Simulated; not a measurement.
GaH3Si2 (SMILES [Si]1[SiH2][GaH]1)

```xyz
6

Ga   -0.8264    0.1685   -0.8951
Si   -1.9665    2.4416   -1.6777
Si   -1.3104    0.8050   -3.0623
H    -1.8967    2.5633   -0.1731
H    -2.6056    3.7112   -2.1429
H    -0.5326   -0.1827    0.6166
```

Geometry: B3LYP-D3(BJ)/def2-SVP.

The calculation used isolated molecule in a Gaussian basis; Kohn-Sham density functional theory, functional PBE0.

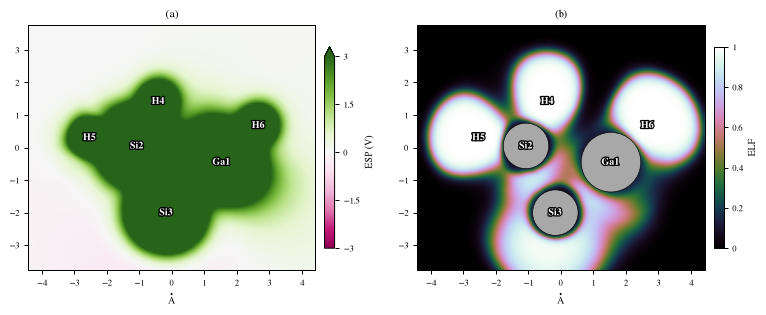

Figure 1. (a) electrostatic potential; (b) ELF on the molecular plane. Grey discs cover the atomic cores in the ELF map.

What does the map show?

- The section cuts through Ga, Si and H sites.
- Si–Si (2.24 Å): the ELF peaks at about 0.85 between the atoms, as expected for localised, covalent bonding.
- Ga–Si (2.31 Å): the ELF peaks at about 0.75 in the valence shell of Si, 1.1 Å from its nucleus, and is about 0.70 at the midpoint.
- Si–H (1.50 Å): the ELF climbs to about 1 towards the hydrogen, as it does in any bond to H.
- Ga–Si (2.66 Å): the ELF peaks at about 0.55 in the valence shell of Si, 1.1 Å from its nucleus, and is about 0.50 at the midpoint.
- Ga–H (1.58 Å): the ELF climbs to about 1 towards the hydrogen.
- The ELF also peaks beside Si3, away from the bonds: lone-pair regions.
- In this plane, outside the dense part of the molecule, the potential is most negative (−0.3 V) near Si3.

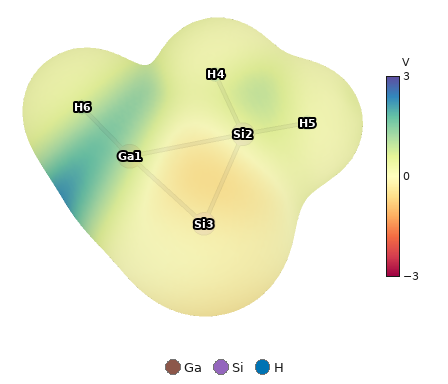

Figure 2. The molecular electrostatic potential painted on the density surface at 0.002 e/bohr³, seen across its widest extent; red is negative and blue positive.

Which sites attract a positive test charge, and which a negative one?

A positive charge is drawn to the negative regions and a negative charge to the positive ones. The most negative region (about −0.5 V) lies over Si3, the most positive (about +2.2 V) over Ga1.

What dipole moment does the calculation give?

Its dipole moment is 1.61 D.

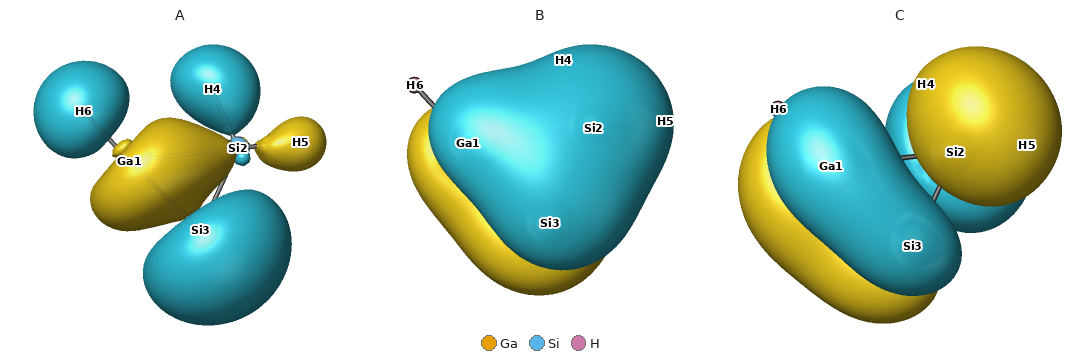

Figure 3. Three frontier orbitals at ±0.06 Å⁻³ᐟ² (yellow and cyan are the two phases), in no order.

Which picture is the HOMO−1, the HOMO and the LUMO?

A is the HOMO−1 (−7.01 eV). Its weight (Hirshfeld) is mainly on Si3 (about 55 %), Ga1 (about 20 %), Si2 (about 10 %) and H6 (about 10 %); it is symmetric in the molecular plane (an in-plane orbital: σ, lone-pair or in-plane π type). B is the HOMO (−6.20 eV). Its weight (Hirshfeld) is mainly on Si2 (about 40 %), Si3 (about 35 %) and Ga1 (about 20 %); it changes sign across the molecular plane (π type); π-bonding across Ga1–Si2, Ga1–Si3 and Si2–Si3. C is the LUMO (−2.04 eV). It lies mainly on Si2 (about 45 %), Ga1 (about 30 %) and Si3 (about 20 %); it changes sign across the molecular plane (π type); π-bonding across Ga1–Si3; π-antibonding (a node) across Ga1–Si2 and Si2–Si3.

What is the HOMO–LUMO gap?

4.16 eV between the orbital energies.

Time and hardware: the run behind this (6 atoms in its input) took 21 s on one thread of AMD EPYC (Zen 3). Launch command: `dft run input.yaml --threads 1 --pin off --max-ram 2610MiB --events-out events.jsonl --progress --plain --runs-dir runs`. The host was shared, and the program was a development build.
